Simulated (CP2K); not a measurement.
# CH4BI (SMILES CBI): GFN1-xTB

What is the vertical ionisation energy of CH4BI at GFN1-xTB? 

Program for the calculation: CP2K 2026.2.

4 further runs of the same task are left out: 2 that didn't finish, 2 set aside as unsound or not needed.

## Step 1: The molecule

CH4BI: 7 atoms, total charge 0, spin state singlet. SMILES: `CBI`. Geometry: relaxed at PBE0-D4/def2-TZVP.

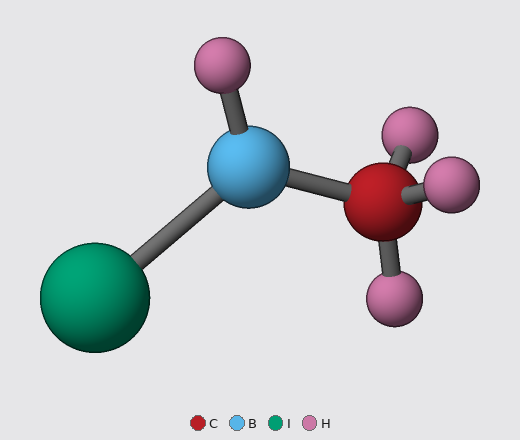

Viewed from a chosen angle; carbon red, boron blue, iodine teal, hydrogen pink.

## Step 2: The energy at GFN1-xTB

Contents of qs.inp:

```
&FORCE_EVAL
    METHOD Quickstep
    &DFT
        ! Quickstep
        &QS
            METHOD XTB
            EPS_DEFAULT 1.0E-10
            &XTB
                GFN_TYPE TBLITE
                &TBLITE
                    METHOD GFN1
                &END TBLITE
                CHECK_ATOMIC_CHARGES F
            &END XTB
        &END QS
        &POISSON
            PERIODIC NONE
            POISSON_SOLVER ANALYTIC
        &END POISSON
        ! SCF settings
        &SCF
            SCF_GUESS ATOMIC
            EPS_SCF 1.0E-06
            MAX_SCF 150
            ADDED_MOS 8
            &DIAGONALIZATION
                ALGORITHM STANDARD
            &END DIAGONALIZATION
            &MIXING
                METHOD DIRECT_P_MIXING
                ALPHA 0.4
            &END MIXING
            &SMEAR ON
                METHOD FERMI_DIRAC
                ELECTRONIC_TEMPERATURE [K] 300
            &END SMEAR
        &END SCF
        &PRINT
            &MOMENTS
                PERIODIC F
                REFERENCE COM
                MAX_MOMENT 1
            &END MOMENTS
            &MO ON
                ENERGIES T
                OCCUPATION_NUMBERS T
                NDIGITS 6
                &EACH
                    QS_SCF 0
                &END EACH
                ADD_LAST NUMERIC
            &END MO
            &HIRSHFELD OFF
            &END HIRSHFELD
        &END PRINT
    &END DFT
    &SUBSYS
        &CELL
            ABC 10.9 10.5 11.1
            PERIODIC NONE
        &END CELL
        &COORD
            C     -0.639000     0.008700    -0.392400
            B      0.712300    -0.201900     0.327400
            I      1.548000     1.263000     1.618000
            H     -1.147000     0.948600    -0.180500
            H     -0.474800    -0.072100    -1.475000
            H     -1.308300    -0.825800    -0.147300
            H      1.370000    -1.188400     0.204200
        &END COORD
        &TOPOLOGY
            &CENTER_COORDINATES
            &END CENTER_COORDINATES
        &END TOPOLOGY
    &END SUBSYS
&END FORCE_EVAL
&GLOBAL
    PROJECT_NAME qs
    RUN_TYPE ENERGY
    PRINT_LEVEL MEDIUM
&END GLOBAL
```

Started as:

```
OMP_NUM_THREADS=1 cp2k.psmp qs.inp > qs.out
```

The program printed:

```text
CP2K| version string:                                       CP2K version 2026.2
[...]
 GLOBAL| Method name                                                        CP2K
[...]
 GLOBAL| Run type                                                         ENERGY
[...]
                             - Atoms:                                          7
[...]
                             - Spherical basis functions:                     25
[...]
 Number of electrons:                                                         18
[...]
  *** SCF run converged in    11 steps ***
[...]
  Fermi energy:                                                -0.29621722401266
[...]
 TB_DIPOLE| Moment [Debye]         -0.34459664      -0.07482918      -0.25887197
 TB_DIPOLE| Derivative [a.u.]       0.00000000       0.00000000       0.00000000
[...]
 ENERGY| Total FORCE_EVAL ( QS ) energy [hartree]             -9.636199637873993
[...]
```

It took 0.24 s on 1 thread of Arm Neoverse V1, shared host.

## Step 3: The doublet cation at the same level

Contents of mol.inp:

```
&global
  project mol
  run_type ENERGY
  print_level MEDIUM
&end global
&force_eval
  method Quickstep
  &dft
    charge 1
    multiplicity 2
    uks T
    &qs
      method XTB
      eps_default 1.0E-10
      &xtb
        gfn_type TBLITE
        &tblite
          method GFN1
        &end tblite
        check_atomic_charges F
      &end xtb
    &end qs
    &poisson
      periodic NONE
      poisson_solver ANALYTIC
    &end poisson
    &scf
      scf_guess ATOMIC
      eps_scf 1.0E-06
      max_scf 150
      added_mos 4
      &diagonalization
        algorithm STANDARD
      &end diagonalization
      &mixing
        method DIRECT_P_MIXING
        alpha 0.4
      &end mixing
      &smear ON
        method FERMI_DIRAC
        electronic_temperature [K] 300
      &end smear
    &end scf
    &print
      &moments
        periodic F
        reference COM
        max_moment 1
      &end moments
      &mo ON
        energies T
        occupation_numbers T
        ndigits 6
        &each
          qs_scf 0
        &end each
        add_last NUMERIC
      &end mo
      &hirshfeld OFF
      &end hirshfeld
    &end print
  &end dft
  &subsys
    &cell
      abc 10.9 10.5 11.1
      periodic NONE
    &end cell
    &coord
      C     -0.639000     0.008700    -0.392400
      B      0.712300    -0.201900     0.327400
      I      1.548000     1.263000     1.618000
      H     -1.147000     0.948600    -0.180500
      H     -0.474800    -0.072100    -1.475000
      H     -1.308300    -0.825800    -0.147300
      H      1.370000    -1.188400     0.204200
    &end coord
    &topology
      &center_coordinates
      &end center_coordinates
    &end topology
  &end subsys
&end force_eval
```

Started as:

```
OMP_NUM_THREADS=1 cp2k.psmp mol.inp > mol.out
```

The program printed:

```text
CP2K| version string:                                       CP2K version 2026.2
[...]
 GLOBAL| Method name                                                        CP2K
[...]
 GLOBAL| Run type                                                         ENERGY
[...]
                             - Atoms:                                          7
[...]
                             - Spherical basis functions:                     25
[...]
 Number of electrons:                                                          9
[...]
  *** SCF run converged in    17 steps ***
[...]
  Fermi energy:                                                -0.68152522935591
[...]
 TB_DIPOLE| Moment [Debye]         -2.96803821      -3.84516973      -3.88167793
 TB_DIPOLE| Derivative [a.u.]       0.00000000       0.00000000       0.00000000
[...]
 ENERGY| Total FORCE_EVAL ( QS ) energy [hartree]             -9.093378686260674
[...]
```

It took 0.26 s on 1 thread of Arm Neoverse V1, shared host.

## Step 4: What came out

At GFN1-xTB:

```
                                                quantity        value
                             singlet CH4BI: total energy  -9.63620 Eh
singlet CH4BI: dipole moment (from atomic charges alone)       0.44 D
                              singlet CH4BI: HOMO energy    -10.93 eV
                              singlet CH4BI: LUMO energy     -7.16 eV
                            singlet CH4BI: HOMO–LUMO gap      3.77 eV
                            doublet cation: total energy  -9.09338 Eh
      doublet cation: HOMO energy (highest over α and β)    -18.72 eV
       doublet cation: LUMO energy (lowest over α and β)    -18.37 eV
      vertical ionisation energy (to the doublet cation)    14.771 eV
```

What this shows: The vertical ionisation energy comes to 14.77 eV (341 kcal/mol). No empirical shift is applied, and without it xTB methods put this difference several eV too high. The dipole (singlet CH4BI) comes from point charges on the atoms alone, without atomic dipoles, so it is partial.
